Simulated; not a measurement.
## K2AlGaO4 (built on the sites of a database entry of KAlO2): following an unstable mode

Aim: this structure of K2AlGaO4 (built on the sites of a database entry of KAlO2) is to be tested for unstable modes, and one is followed downhill.

Calculated with an electronic-structure code; DFT LDA, scalar-relativistic, plane waves, PAW.

The structure was built from a prototype and need not be the compound's stable phase.

## 1. The structure

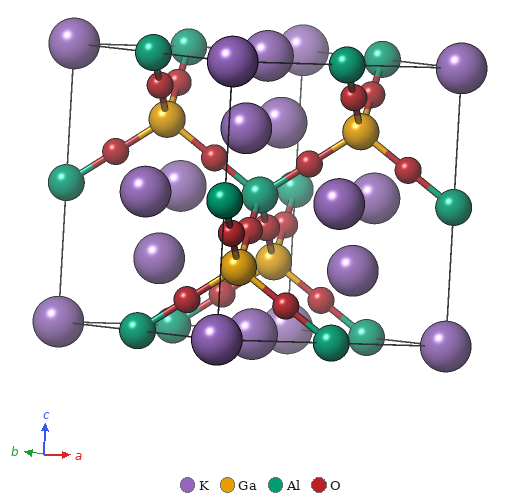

The cell as given, slightly off an axis (potassium purple, gallium orange, aluminium teal, oxygen red). This picture shows the conventional cell, with its axes. Some periodic images of atoms are drawn too.

As a file:

```cif
data_structure
_symmetry_space_group_name_H-M 'P 1'
_symmetry_Int_Tables_number 1
_cell_length_a 5.7018
_cell_length_b 5.7018
_cell_length_c 5.7018
_cell_angle_alpha 60.000
_cell_angle_beta 60.000
_cell_angle_gamma 60.000
_cell_volume 131.07
loop_
_atom_site_label
_atom_site_type_symbol
_atom_site_fract_x
_atom_site_fract_y
_atom_site_fract_z
_atom_site_occupancy
K1 K 0.00000 0.00000 0.00000 1
K2 K 0.25000 0.25000 0.25000 1
Ga3 Ga 0.75000 0.75000 0.75000 1
Al4 Al 0.50000 0.50000 0.50000 1
O5 O 0.62245 0.62245 0.62245 1
O6 O 0.13264 0.62245 0.62245 1
O7 O 0.62245 0.62245 0.13264 1
O8 O 0.62245 0.13264 0.62245 1
```

## 2. Response at finite wavevector

The cell comes from relaxations at this level that are not shown. Stability and thermal properties need the whole zone. Linear response on a 4×4×4 q mesh gives force constants as far as a supercell of that size would, and the tensors from the zone-centre run are typed in so that the long-range dipole term is interpolated apart.

The input, input.yaml:

```yaml
crystal:
  lattice:
    - [0.0, 4.0317754496, 4.0317754496]
    - [4.0317754496, 0.0, 4.0317754496]
    - [4.0317754496, 4.0317754496, 0.0]
  atoms:
    - { symbol: K, position: [0.0, 0.0, 0.0] }
    - { symbol: K, position: [0.25, 0.25, 0.25] }
    - { symbol: Ga, position: [0.75, 0.75, 0.75] }
    - { symbol: Al, position: [0.5, 0.5, 0.5] }
    - { symbol: O, position: [0.6224526712, 0.6224526712, 0.6224526712] }
    - { symbol: O, position: [0.1326419864, 0.6224526712, 0.6224526712] }
    - { symbol: O, position: [0.6224526712, 0.6224526712, 0.1326419864] }
    - { symbol: O, position: [0.6224526712, 0.1326419864, 0.6224526712] }
kpoints:
  mp_grid: { grid: [4, 4, 4] }
hamiltonian:
  xc: lda
scf:
  occupations: { method: fixed }
output:
  eigenvalues: true
phonons:
  method: dfpt
  qmesh: [4, 4, 4]
  temperatures: { t_max: 1000, t_step: 50 }
  qpath:
    path:
      - [[0.0, 0.0, 0.0], [-0.5, -0.5, 0.0], [-0.375, -0.375, 0.25]]
      - [[-0.375, 0.0, 0.375], [0.0, 0.0, 0.0], [0.0, 0.0, 0.5], [-0.5, -0.25, 0.25], [-0.5, -0.5, 0.0]]
    npoints: 10
  non_analytic_term:
    high_frequency_dielectric_tensor: [[2.7707, 0.0, 0.0], [0.0, 2.7707, 0.0], [0.0, 0.0, 2.7707]]
    born_effective_charges:
      - { species: K, tensor: [[1.234, 0.0, 0.0], [0.0, 1.234, 0.0], [0.0, 0.0, 1.234]] }
      - { species: K, tensor: [[1.2282, 0.0, 0.0], [0.0, 1.2282, 0.0], [0.0, 0.0, 1.2282]] }
      - { species: Ga, tensor: [[2.5301, 0.0, 0.0], [0.0, 2.5301, 0.0], [0.0, 0.0, 2.5301]] }
      - { species: Al, tensor: [[2.4677, 0.0, 0.0], [0.0, 2.4677, 0.0], [0.0, 0.0, 2.4677]] }
      - { species: O, tensor: [[-1.865, -0.4797, -0.4797], [-0.4797, -1.865, -0.4797], [-0.4797, -0.4797, -1.865]] }
      - { species: O, tensor: [[-1.865, 0.4797, 0.4797], [0.4797, -1.865, -0.4797], [0.4797, -0.4797, -1.865]] }
      - { species: O, tensor: [[-1.865, -0.4797, 0.4797], [-0.4797, -1.865, 0.4797], [0.4797, 0.4797, -1.865]] }
      - { species: O, tensor: [[-1.865, 0.4797, -0.4797], [0.4797, -1.865, 0.4797], [-0.4797, 0.4797, -1.865]] }
    source: "zone-centre run at this cell"
```

On the command line:

```sh
dft run input.yaml --threads 8 --pin off --max-ram 14336MiB --backend cpu --events-out ev --progress --plain --runs-dir out
```

Numbers of over 12 decimals in the logs are rounded to 6 here.

Log:

```text
Warning: phonons: the dynamical matrix that this run interpolates holds no multipole term above the dipole-dipole one, and a site of this crystal is no centre of inversion, so its interpolated transverse optical and acoustic branches and sound speeds can stay off near Gamma, and the density of states and the thermodynamics with them. What a run solves at a wave vector of phonons.qpoints, Gamma apart, where the deck admits one, is free of this, and under fd what a larger phonons.supercell samples
Engine: dft, x86_64-unknown-linux-gnu
Pseudopotentials: kind: paw
Pseudopotential: K, paw, valence charge 9, recommended cutoff 420 eV (normal), K.paw
Pseudopotential: Ga, paw, valence charge 13, recommended cutoff 420 eV (normal), Ga.paw
Pseudopotential: Al, paw, valence charge 3, recommended cutoff 420 eV (normal), Al.paw
Pseudopotential: O, paw, valence charge 6, recommended cutoff 420 eV (normal), O.paw
Functional definition: SPW92
  exchange = slater_x
  correlation = pw_c
Crystal: 8 atoms, lattice volume = 131.075 Å³
Basis set: ecut = 420 eV, 2637 PW (Γ), exchange–correlation on 80×80×80 points (8 copies of the dense FFT grid, shifted against one another)
Bands: 37, of which v1, the nominal top of the filled ones, is band 29 counted from 1 (28 counted from 0)
Symmetry: 24 space group operations
k-points: 8 of 64 (time reversal used)
Non-local potential: K, projectors of the file, l = 0: 3, l = 1: 2, l = 2: 2
Non-local potential: Ga, projectors of the file, l = 0: 2, l = 1: 2, l = 2: 3, l = 3: 1
Non-local potential: Al, projectors of the file, l = 0: 2, l = 1: 2, l = 2: 1
Non-local potential: O, projectors of the file, l = 0: 2, l = 1: 2, l = 2: 1
PAW form: soft (Blöchl's): semilocal exchange-correlation on the pseudo side does not see the compensation charge
PAW frozen core: K, regenerated for the run's functional, and the local potential with it (the file was generated under x = pbe(κ = 0.804, μ = 0.219515), c = pbe(β = 0.066725))
PAW frozen core: Ga, regenerated for the run's functional, and the local potential with it (the file was generated under x = pbe(κ = 0.804, μ = 0.219515), c = pbe(β = 0.066725))
PAW frozen core: Al, regenerated for the run's functional, and the local potential with it (the file was generated under x = pbe(κ = 0.804, μ = 0.219515), c = pbe(β = 0.066725))
PAW frozen core: O, regenerated for the run's functional, and the local potential with it (the file was generated under x = pbe(κ = 0.804, μ = 0.219515), c = pbe(β = 0.066725))
PAW one-centre angular grid: K, 110 points (default); XC on 64 Gauss nodes
PAW one-centre angular grid: Ga, 590 points (default); XC on 64 Gauss nodes
PAW one-centre angular grid: Al, 110 points (default); XC on 64 Gauss nodes
PAW one-centre angular grid: O, 110 points (default); XC on 64 Gauss nodes
Initial density: superposition of atomic densities (neutral atoms: chi_scale 0, normalization atom), corrected by the library's trained network
Initial wavefunctions: pseudopotential atomic-orbital guess
Functional: x = slater, c = lda
SCF iter   1: F=—  HF=-9440.444920 eV  |F-HF|=—  |Δ(HF+E_count)|=         —  Δρ=1.42e-2  dr2=2.49e-1  ethr=1.77e-3  ⟨swp⟩=4.9  Hψ=1166  notcnv=0  defer=45
preconditioner: auto → Resta (q_TF=auto, 2.382 Å⁻¹)  ε∞=3.6  [insulator: Δε(μ)=2.416 eV  Ē_g=14.899 eV  n_scr=26 (ndim 8)  ℏωp=23.8 eV  f_vac=0.054  ε∞_Penn≈3.6]
SCF iter   2: F=—  HF=-9440.378693 eV  |F-HF|=—  |Δ(HF+E_count)|=   6.62e-2  Δρ=4.62e-3  dr2=1.03e-2  ethr=4.30e-4  ⟨swp⟩=2.1  Hψ=578  notcnv=0  defer=44
SCF iter   3: F=—  HF=-9440.375704 eV  |F-HF|=—  |Δ(HF+E_count)|=   2.99e-3  Δρ=1.93e-3  dr2=3.12e-3  ethr=1.77e-5  ⟨swp⟩=2.0  Hψ=407  notcnv=0  defer=46
SCF iter   4: F=—  HF=-9440.374910 eV  |F-HF|=—  |Δ(HF+E_count)|=   7.94e-4  Δρ=6.55e-4  dr2=3.48e-4  ethr=5.37e-6  ⟨swp⟩=2.1  Hψ=380  notcnv=0  defer=46
SCF iter   5: F=—  HF=-9440.374730 eV  |F-HF|=—  |Δ(HF+E_count)|=   1.80e-4  Δρ=1.31e-4  dr2=2.76e-5  ethr=6.00e-7  ⟨swp⟩=2.9  Hψ=538  notcnv=0  defer=22
SCF iter   6: F=—  HF=-9440.374733 eV  |F-HF|=—  |Δ(HF+E_count)|=   2.64e-6  Δρ=2.57e-5  dr2=1.83e-6  ethr=4.75e-8  ⟨swp⟩=1.6  Hψ=417  notcnv=0  defer=19
SCF iter   7: F=—  HF=-9440.374740 eV  |F-HF|=—  |Δ(HF+E_count)|=   6.42e-6  Δρ=6.36e-6  dr2=1.02e-7  ethr=3.16e-9  ⟨swp⟩=2.0  Hψ=439  notcnv=0  defer=18
SCF iter   8: F=—  HF=-9440.374740 eV  |F-HF|=—  |Δ(HF+E_count)|=   2.42e-8  Δρ=1.57e-6  dr2=2.26e-9  ethr=1.76e-10  ⟨swp⟩=2.0  Hψ=451  notcnv=0  defer=18
SCF iter   9: F=—  HF=-9440.374740 eV  |F-HF|=—  |Δ(HF+E_count)|=  4.37e-10  Δρ=2.30e-7  dr2=5.47e-11  ethr=3.89e-12  ⟨swp⟩=2.1  Hψ=492  notcnv=0  defer=18
SCF iter  10: F=-9440.374740 eV  HF=-9440.374740 eV  |F-HF|=5.46e-12  |Δ(HF+E_count)|=  1.82e-11  Δρ=4.48e-8  dr2=2.61e-12  ethr=1.00e-12  ⟨swp⟩=12.4  Hψ=1879  notcnv=0
SCF 1 converged in 10 iterations: F = -9440.374740 eV  dr2 = 2.61e-12
  greatest PAW one-centre occupation: 0.997 electrons in one spin orbital (limit 2), on the Ga atom at site 2 (counted from 0), in its partial waves of l = 2
NSCF: frozen V_eff on 8 k-points
NSCF: frozen V_eff on 24 k-points
DFPT response loops at q = (0, 0, 0) (fractional): preconditioner auto → none (the input reference at scf.mixing.eps_inf says where Resta's filter doesn't serve); β = 0.50; Broyden in place of MSR1
NSCF: frozen V_eff on 128 k-points
DFPT response loops at q = (0, 0, 0.25) (fractional): preconditioner auto → Resta (q_TF=auto, 2.382 Å⁻¹)  ε∞=4.7 (no band partly filled); β = 1.00, the filter's whole step (`scf.mixing.beta` (0.50) is not read by the response loops at its default; to damp them type it under 1.00, their step now; it binds the ground state too); Broyden in place of MSR1
NSCF: frozen V_eff on 72 k-points
DFPT response loops at q = (0, 0, -0.5) (fractional): mixed as the last ones told, above
NSCF: frozen V_eff on 128 k-points
DFPT response loops at q = (0, 0.25, 0.25) (fractional): mixed as the last ones told, above
NSCF: frozen V_eff on 128 k-points
DFPT response loops at q = (0, 0.25, -0.5) (fractional): mixed as the last ones told, above
NSCF: frozen V_eff on 128 k-points
DFPT response loops at q = (0, 0.25, -0.25) (fractional): mixed as the last ones told, above
NSCF: frozen V_eff on 72 k-points
DFPT response loops at q = (0, -0.5, -0.5) (fractional): mixed as the last ones told, above
NSCF: frozen V_eff on 128 k-points
DFPT response loops at q = (0.25, -0.5, -0.25) (fractional): mixed as the last ones told, above
SCF converged after 10 iterations
Free energy (F): -9440.374740 eV
Harris-Foulkes:  -9440.374740 eV  (|F-HF|=5.46e-12)
Internal energy: -9440.374740 eV  (E = F + TS)
E sigma→0 (E₀):  -9440.374740 eV
Fermi energy:    4.125402 eV
--- Per-component energies (eV) ---
  E_band       = -335.220202
  E_kinetic    = 1351.756510
  E_local      = -5316.892527  (includes V_loc(G=0)·N_el)
  E_nonlocal   = 677.401320
  E_hartree    = 2191.416981
  E_xc         = -664.475971
  E_vxc        = -788.526512  (∫ρ·V_xc dr)
  E_paw        = -4440.389806  (= ΣΔE_a)
  E_vpaw       = -641.802803  (= ΣTr[D̂ρ^β])
  E_aug_tail   = 0.009919  (compensation charges beyond the density's cutoff)
  E_ewald      = -3241.888048
  E_core_change = 2.686882  (= ΣΔE_core)
  E_smearing   = -0.000000  (= −TS)
  E_closure    = 0.000000  (closes the sum)
  Σ components = -9440.374740   (vs F -9440.374740, Δ=0.00e0)
--- Band table (eV; the first three rows and the last of 8) ---
  k-point 0: bands = [... 25 lower, 3.2415, 4.1164, 4.1164, 4.1164, 6.7979, 10.4021, 10.4021, 10.4021, ... 4 higher]
  k-point 1: bands = [... 25 lower, 3.1210, 3.8526, 3.8526, 4.1209, 7.6665, 10.1983, 10.5286, 10.5286, ... 4 higher]
  k-point 2: bands = [... 25 lower, 2.7517, 3.6577, 3.6577, 4.1254, 9.1821, 9.3641, 9.8503, 10.9969, ... 4 higher]
  k-point 7: bands = [... 25 lower, 3.0342, 3.4904, 3.6049, 3.6741, 9.7793, 9.8651, 10.0381, 10.2369, ... 4 higher]
--- Phonons (Γ-DFPT): 5 representative perturbations + reference (Σ response iterations 19) ---
  ASR residual: 2.979e-5 → 0.000e0 eV/Å²; symmetrization residual: 1.655e-6 eV/Å²
  ASR residual per site (eV/Å²): 2.42e-5 6.69e-6 8.72e-6 2.44e-6 2.98e-5 2.98e-5 2.98e-5 2.98e-5
  Γ frequencies (cm⁻¹): -210.18 -210.18 -210.18 -80.82 -80.82 -80.82 0.00 0.00 0.00 72.62 72.62 72.62 221.70 221.70 259.90 259.90 259.90 491.85 491.85 491.85 929.50 929.50 929.50 980.83
--- Phonons (arbitrary-q DFPT): 8 irreducible q on the 4×4×4 mesh ---
  q = [0.0000, 0.0000, 0.0000] (star 1, of the zone-centre solve; hermiticity 1.06e-7, symmetrization 3.58e-13): -210.18 -210.18 -210.18 -80.82 -80.82 -80.82 -0.00 -0.00 0.00 72.62 72.62 72.62 221.70 221.70 259.90 259.90 259.90 491.85 491.85 491.85 929.50 929.50 929.50 980.83
  q = [0.0000, 0.0000, 0.2500] (star 8, 7 solved perturbations in 304 linear systems a pass and spin channel, the states on 64 of 64 k-point pairs; hermiticity 1.10e-7, symmetrization 3.35e-13): -210.21 -175.92 -175.92 -76.91 -76.91 -5.89 49.41 49.41 67.30 67.30 104.78 151.11 213.01 213.01 254.57 254.57 312.35 486.56 492.50 492.50 929.44 929.44 971.45 1009.38
  q = [0.0000, 0.0000, -0.5000] (star 4, 7 solved perturbations in 180 linear systems a pass and spin channel, the states on 36 of 64 k-point pairs; hermiticity 1.11e-7, symmetrization 3.55e-8): -210.25 -138.68 -138.68 -72.05 -72.05 -53.50 33.80 33.80 109.35 138.39 138.39 170.27 170.27 237.40 253.43 253.43 270.62 480.04 493.16 493.16 929.38 929.38 966.62 1017.81
  q = [0.0000, 0.2500, 0.2500] (star 6, 12 solved perturbations in 384 linear systems a pass and spin channel, the states on 64 of 64 k-point pairs; hermiticity 1.10e-7, symmetrization 1.24e-8): -186.86 -186.86 -169.38 -74.15 -74.15 33.24 46.43 46.43 66.70 106.15 106.15 150.53 194.40 234.01 248.26 248.26 320.63 477.40 493.89 493.89 929.42 929.42 971.06 1014.37
  q = [0.0000, 0.2500, -0.5000] (star 24, 15 solved perturbations in 816 linear systems a pass and spin channel, the states on 64 of 64 k-point pairs; hermiticity 1.30e-7, symmetrization 2.73e-10): -185.42 -126.32 -119.27 -68.74 -68.11 -46.34 -14.08 20.51 63.69 127.43 132.05 176.96 200.43 228.05 237.77 253.76 294.15 461.66 494.63 500.97 929.36 929.49 967.70 1022.14
  q = [0.0000, 0.2500, -0.2500] (star 12, 14 solved perturbations in 572 linear systems a pass and spin channel, the states on 64 of 64 k-point pairs; hermiticity 9.69e-8, symmetrization 5.52e-9): -192.46 -148.58 -110.78 -73.01 -71.42 -35.62 -25.51 23.63 53.96 113.43 126.49 160.06 217.02 223.47 236.57 255.77 296.85 466.14 493.25 502.33 929.38 929.53 968.16 1018.80
  q = [0.0000, -0.5000, -0.5000] (star 3, 10 solved perturbations in 184 linear systems a pass and spin channel, the states on 36 of 64 k-point pairs; hermiticity 2.41e-7, symmetrization 9.26e-8): -169.53 -169.53 -63.49 -63.49 -27.58 -27.49 -27.49 10.87 29.63 118.05 194.67 194.67 205.22 205.22 222.05 236.44 307.26 458.52 496.11 496.11 929.33 929.33 968.00 1026.09
  q = [0.2500, -0.5000, -0.2500] (star 6, 10 solved perturbations in 268 linear systems a pass and spin channel, the states on 64 of 64 k-point pairs; hermiticity 2.60e-7, symmetrization 5.06e-8): -141.38 -139.12 -84.00 -63.99 -59.71 -51.66 -45.48 34.74 38.69 57.04 181.98 183.46 194.60 203.08 252.29 262.11 285.01 451.60 498.46 501.57 929.40 929.50 967.52 1025.05
  sum rule: each row above includes the acoustic sum rule's correction from the zone centre's row sums; it moved no ω² by more than (0.76 cm⁻¹)²
  mesh force constants: q→R imaginary residual 1.31e-18; ASR residual 2.979e-5 → 0.000e0 eV/Å²; symmetrization residual 2.842e-14 eV/Å²
  interpolated dispersion: 63 rows × 24 modes
  density of states and harmonic sums: on the 16×16×16 q-mesh, interpolated from the force constants of a 4×4×4 supercell (with the dipole–dipole term of supplied tensors)
  largest difference from the sums on the solved wave vectors: F 7.71e-2 eV, S 9.94e-5 and C_V 2.23e-5 eV/K
  zero-point energy: 0.436894 eV/cell   skipped modes (ω ≤ 0): 918, of them read as no rigid motion or as one in doubt: 915 (6.396e0 modes/cell left out, lowest -210.25 cm⁻¹)   left out of the sums: 2.67e-1 of the cell's modes: C_V's classical limit lies that fraction below 3 k_B per atom; for a crystal, a wire or a layer, F and S can be off by more, and a phonons.interpolated_qmesh denser along its periods is the remedy for the sampling
```

Run time: 5.3 min. Hardware: 8 threads of Intel Xeon Platinum 8488C (Sapphire Rapids), shared host; peak memory 1.3 GiB; 35 min of CPU time.

The column dr2 measures how far the density is from self-consistency, as an energy; F and HF (Harris–Foulkes) agree once it is small.

This step gave:

| Item | Value |
| --- | --- |
| gap on the k-mesh | 2.672 eV |
| volume per atom | 16.38 Å³ |
| sum-rule residual before enforcement | 2.98e-5 eV/Å² |
| lowest frequency on the path | -210.2 cm⁻¹ |
| point group | -43m |
| highest frequency on the path or at a solved wavevector | 1026 cm⁻¹ |
| highest optical mode at the zone centre (no LO-TO term) | 980.8 cm⁻¹ |
| lowest optical zone-centre mode | -210.2 cm⁻¹ |
| lowest mode on the q mesh (acoustic modes at Γ apart) | -210.2 cm⁻¹ |

Frequencies (cm⁻¹) solved at each irreducible wavevector; negative means imaginary. Frequencies by wavevector, by row:

| q in reciprocal lattice units | star | mode 1 | mode 2 | mode 3 | mode 4 | mode 22 | mode 23 | mode 24 |
| --- | --- | --- | --- | --- | --- | --- | --- | --- |
| 0 0 0 | 1 | -210.2 | -210.2 | -210.2 | -80.8 | 929.5 | 929.5 | 980.8 |
| 0 0 0.25 | 8 | -210.2 | -175.9 | -175.9 | -76.9 | 929.4 | 971.5 | 1009 |
| 0 0 -0.5 | 4 | -210.2 | -138.7 | -138.7 | -72 | 929.4 | 966.6 | 1018 |
| 0 0.25 0.25 | 6 | -186.9 | -186.9 | -169.4 | -74.2 | 929.4 | 971.1 | 1014 |
| 0 0.25 -0.5 | 24 | -185.4 | -126.3 | -119.3 | -68.7 | 929.5 | 967.7 | 1022 |
| 0 0.25 -0.25 | 12 | -192.5 | -148.6 | -110.8 | -73 | 929.5 | 968.2 | 1019 |
| 0 -0.5 -0.5 | 3 | -169.5 | -169.5 | -63.5 | -63.5 | 929.3 | 968 | 1026 |
| 0.25 -0.5 -0.25 | 6 | -141.4 | -139.1 | -84 | -64 | 929.5 | 967.5 | 1025 |

Interpolated from a 4×4×4 q mesh, with the LO-TO term (at Γ the limit along the path; where Γ stands inside the path, tables give the limit on arrival). The phonon branches at the labelled points (cm⁻¹):

| point | branch 1 | branch 2 | branch 3 | branch 4 | branch 21 | branch 22 | branch 23 | branch 24 |
| --- | --- | --- | --- | --- | --- | --- | --- | --- |
| Γ | -210 | -210 | -210 | -81 | 930 | 930 | 981 | 996 |
| X | -170 | -170 | -64 | -64 | 929 | 929 | 968 | 1026 |
| U | -177 | -114 | -81 | -61 | 929 | 930 | 968 | 1025 |
| jump to K | -177 | -114 | -81 | -61 | 929 | 930 | 968 | 1025 |
| Γ | -210 | -210 | -210 | -81 | 930 | 930 | 981 | 996 |
| L | -210 | -139 | -139 | -72 | 929 | 929 | 967 | 1018 |
| W | -141 | -139 | -84 | -64 | 929 | 930 | 968 | 1025 |
| X | -170 | -170 | -64 | -64 | 929 | 929 | 968 | 1026 |

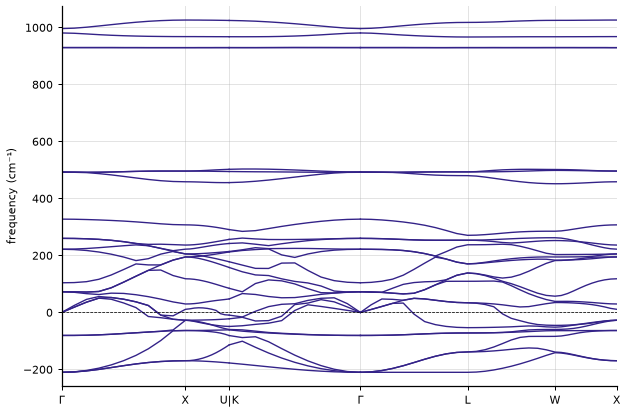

Phonon branches along the path.

Symmetry leaves 8 wavevectors to solve. The lowest mode among them, the acoustic zeros apart, lies at q = (0, 0, -0.5) and is imaginary, 210.2i cm⁻¹, so the energy falls along it.

## 3. The mode frozen in, largest atomic shift 0 Å

The mode followed lies at Γ with frequency 210.2i cm⁻¹ and is 3-fold degenerate, the softest among the wavevectors solved. At small amplitude the distorted cell has space group no. 8 by a symmetry search on the positions. The undistorted cell that holds it gives the zero of energy on the same k mesh.

input.yaml, the sections that differ from step 2:

```yaml
scf:
  occupations: { method: gaussian, width: 0.02 }
output:
  forces: true
  stress: true
  eigenvalues: true
# crystal, kpoints, hamiltonian: as in step 2
# phonons: removed
```

Log:

```text
[...]
Crystal: 8 atoms, lattice volume = 131.075 Å³
Basis set: ecut = 420 eV, 2637 PW (Γ)
Bands: 37, of which v1, the nominal top of the filled ones, is band 29 counted from 1 (28 counted from 0)
Symmetry: 24 space group operations
[...]
k-points: 8 of 64 (time reversal used)
[...]
k-point 0: bands = [... 25 lower, 3.2415, 4.1163, 4.1163, 4.1163, 6.7979, 10.4020, 10.4020, 10.4020, ... 3 higher]
  k-point 1: bands = [... 25 lower, 3.1210, 3.8526, 3.8526, 4.1209, 7.6665, 10.1983, 10.5286, 10.5286, ... 3 higher]
  k-point 2: bands = [... 25 lower, 2.7517, 3.6577, 3.6577, 4.1254, 9.1821, 9.3641, 9.8503, 10.9968, ... 3 higher]
  k-point 7: bands = [... 25 lower, 3.0342, 3.4903, 3.6049, 3.6741, 9.7793, 9.8651, 10.0381, 10.2369, ... 3 higher]
[key lines of the parts left out:]
SCF converged after 8 iterations
Free energy (F): -9440.374736 eV
Fermi energy:    5.461733 eV
P = ⅓ Tr σ = 0.0016 GPa (0.016 kbar)
```

Run time: 0.6 s. Hardware: 8 threads; peak memory 0.51 GiB; 3.1 s of CPU time.

This step gave:

```yaml
pressure: 0.001584 GPa
energy_from_the_undistorted_cell: 0 meV/atom
```

At this level the gap is 2.67 eV on the k-mesh of the self-consistent run, which can miss the band edges.

[end of part 1 of 3]

[Logs are printed without paths, hosts, clocks, repeated set-up lines and the standing remarks that a program may print on its own settings, such as how far it seeks lower states.]

[Hosts, paths, dates, database ids (printed as entryN), source tags and the programs' standing remarks are cut or masked in the printed files.]
